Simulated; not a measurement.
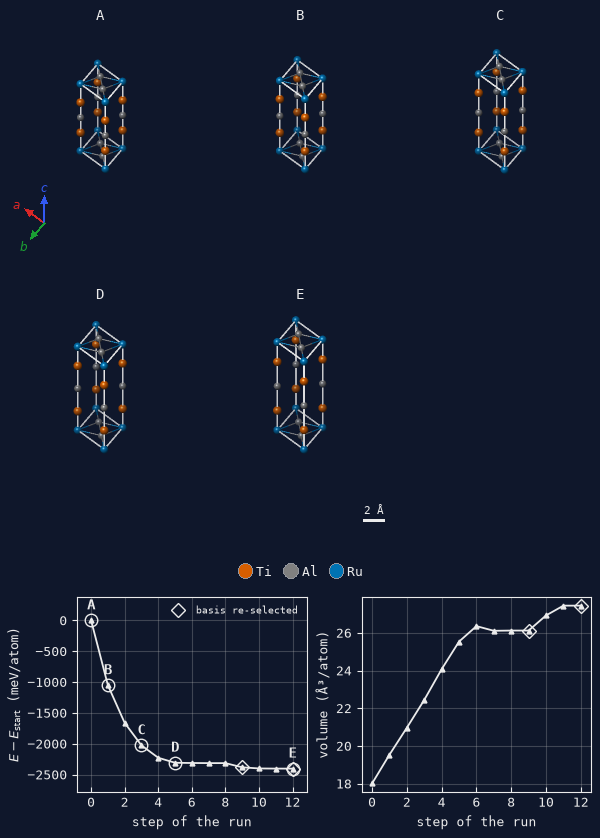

Frames of a relaxation of crystalline Ti₂Al₃Ru (a generated structure, set up in P6/mmm) (coarse preliminary run), marked on the history of the run. Style: ball-and-stick. Shown: the cell of the calculation, from a free direction.

These are results of DFT PBE, scalar-relativistic, plane waves, PAW, not measurements.

The input:
```yaml
crystal:
  lattice:
    - [4.0620661, 0.0, 0.0]
    - [-2.03103305, 3.51785243, 0.0]
    - [0.0, 0.0, 7.56402095]
  atoms:
    - { symbol: Ti, position: [0.0, 0.0, 0.72463676] }
    - { symbol: Ti, position: [0.0, 0.0, 0.27536324] }
    - { symbol: Al, position: [0.33333333, 0.66666667, 0.0] }
    - { symbol: Al, position: [0.66666667, 0.33333333, 0.0] }
    - { symbol: Al, position: [0.0, 0.0, 0.5] }
    - { symbol: Ru, position: [0.0, 0.0, 0.0] }
basis:
  ecutwfc: 420
kpoints:
  mp_grid: { grid: [6, 6, 2] }
hamiltonian:
  xc: pbe
scf:
  occupations: { method: gaussian, width: 0.1 }
  lower_state_search: "off"
output:
  forces: true
  stress: true
  eigenvalues: true
relax:
  adjacent_minimum: "off"
  f_tol: 0.04
  max_steps: 70
  cell: { stress_tol: 0.4 }
```

Command:
```bash
dft run input.yaml --threads 1 --pin off --max-ram 2560MiB --backend cpu --events-out ev --progress --plain --runs-dir out
```

Q: Describe the path.

A: The largest moves relative to the cell, 0.51 Å, are those of Ti1 and Ti2. Ti1 goes along +c. Al and Ru stay in place. Cell: a = b 4.062 → 4.373 Å (+7.7 %), c 7.564 → 9.942 Å (+31.4 %). Volume +52.4 %. Some distances before and after: Ti1–Al5 1.699 → 2.747 Å, Al3–Ru6 2.345 → 2.525 Å, Al3–Al4 2.345 → 2.525 Å, Ti1–Ru6 2.083 → 2.224 Å. The space group stays P6/mmm (No. 191). After 10 accepted moves (12 points after the start) the energy has fallen by 2402 meV per atom. The largest force component goes from 16 to 0.017 eV/Å. Pressure: 56.67 GPa at the start and −0.06 GPa at the end. The SCF was repeated twice at an unchanged geometry on a basis and grid sized afresh for the cell, which shifted the energy by 68.1 meV per atom at most. Energy changes below include the shifts from bases selected anew. From step 0 to 1: Ti atoms move most (0.12 Å), volume +8.5 %, energy −1052 meV per atom. From step 1 to 3: Ti atoms move most (0.16 Å), volume +14.9 %, energy −974 meV per atom. From step 3 to 5: Ti atoms move most (0.13 Å), volume +13.8 %, energy −282 meV per atom. From step 5 to 12: Ti atoms move most (0.05 Å), volume +7.5 %, energy −94.7 meV per atom.

```json
{"step": "0", "E − E(0), meV/atom": "0.00", "largest force component, eV/Å": "15.9412", "pressure, GPa": "56.67", "volume, Å³/atom": "18.015", "note": ""}
{"step": "1", "E − E(0), meV/atom": "-1051.87", "largest force component, eV/Å": "7.7178", "pressure, GPa": "39.07", "volume, Å³/atom": "19.542", "note": ""}
{"step": "2", "E − E(0), meV/atom": "-1661.14", "largest force component, eV/Å": "3.9191", "pressure, GPa": "27.85", "volume, Å³/atom": "20.971", "note": ""}
{"step": "3", "E − E(0), meV/atom": "-2025.62", "largest force component, eV/Å": "1.7154", "pressure, GPa": "17.17", "volume, Å³/atom": "22.448", "note": ""}
{"step": "4", "E − E(0), meV/atom": "-2226.34", "largest force component, eV/Å": "0.8080", "pressure, GPa": "8.31", "volume, Å³/atom": "24.077", "note": ""}
{"step": "5", "E − E(0), meV/atom": "-2307.60", "largest force component, eV/Å": "0.1136", "pressure, GPa": "2.34", "volume, Å³/atom": "25.541", "note": ""}
{"step": "6", "E − E(0), meV/atom": "-2311.15", "largest force component, eV/Å": "0.3696", "pressure, GPa": "-1.17", "volume, Å³/atom": "26.361", "note": ""}
{"step": "7", "E − E(0), meV/atom": "-2313.00", "largest force component, eV/Å": "0.0687", "pressure, GPa": "-0.01", "volume, Å³/atom": "26.113", "note": ""}
{"step": "8", "E − E(0), meV/atom": "-2313.04", "largest force component, eV/Å": "0.0028", "pressure, GPa": "0.01", "volume, Å³/atom": "26.125", "note": ""}
{"step": "9", "E − E(0), meV/atom": "-2381.16", "largest force component, eV/Å": "0.1640", "pressure, GPa": "3.18", "volume, Å³/atom": "26.125", "note": "same geometry, new basis"}
{"step": "10", "E − E(0), meV/atom": "-2399.53", "largest force component, eV/Å": "0.0674", "pressure, GPa": "1.08", "volume, Å³/atom": "26.927", "note": ""}
{"step": "11", "E − E(0), meV/atom": "-2402.00", "largest force component, eV/Å": "0.0176", "pressure, GPa": "-0.05", "volume, Å³/atom": "27.447", "note": ""}
{"step": "12", "E − E(0), meV/atom": "-2402.33", "largest force component, eV/Å": "0.0167", "pressure, GPa": "-0.06", "volume, Å³/atom": "27.447", "note": "same geometry, new basis"}
```

Limits of the set-up: the k-point mesh may be coarse for a cell with partly filled bands.

The PBE cell relaxation behind this (6 atoms in its input) took 51 s on one thread of Arm Neoverse V1, with a peak memory of 0.41 GiB. The host was shared with other jobs. The program was a development build.
